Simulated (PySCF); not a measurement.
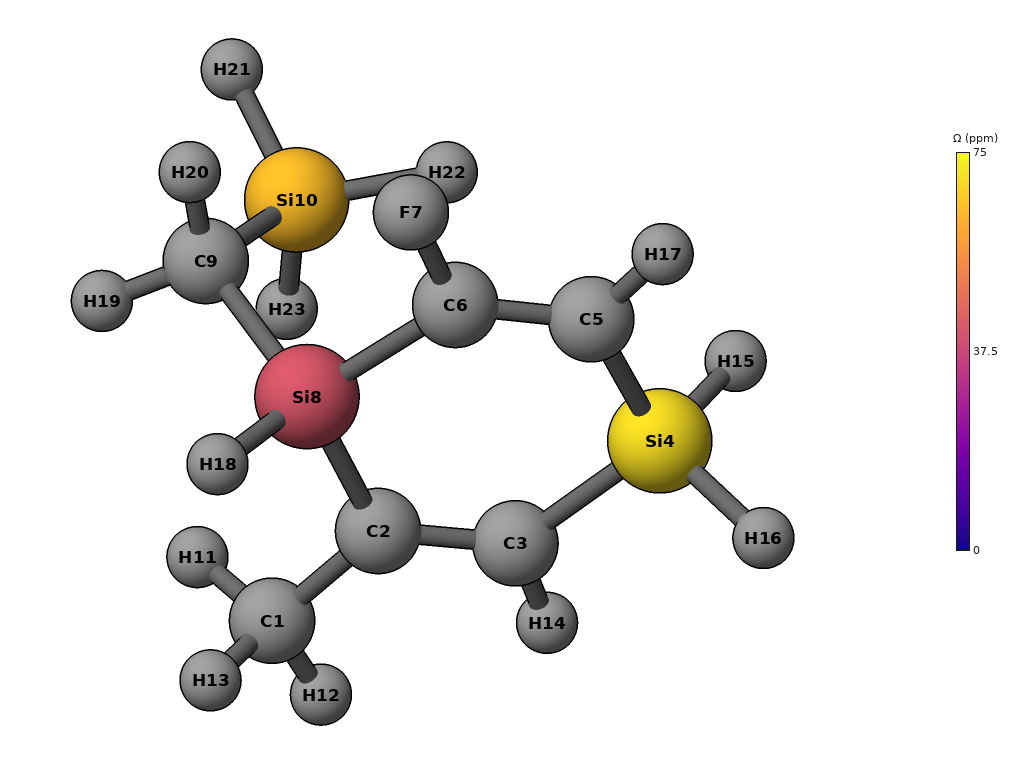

The Si atoms are coloured by the span of their shielding tensor. The computed structure is the end point of a PBE0-D3(BJ)/def2-SVP optimisation. No frequency run is at hand to confirm it as a minimum. Level of theory: GIAO PBE0/pcSseg-1 NMR shielding, non-relativistic, IEF-PCM dichloromethane (PySCF 2.14.0). Principal shieldings σ11 ≤ σ22 ≤ σ33, span Ω = σ33 − σ11, skew κ = 3(σiso − σ22)/Ω.

Give the shielding tensors of the Si atoms.

```tsv
atom	σ11	σ22	σ33	σiso	Ω	κ
Si4	377.8	398.5	448.2	408.2	70.4	0.41
Si8	374.7	396.5	416.8	396.0	42.2	−0.04
Si10	399.5	407.8	464.2	423.8	64.7	0.74
```

Shieldings and span in ppm.

Time and hardware: the PBE0/pcSseg-1 NMR shielding run behind this (23 atoms in its input) took 71 s of wall time on one thread (processor not recorded).
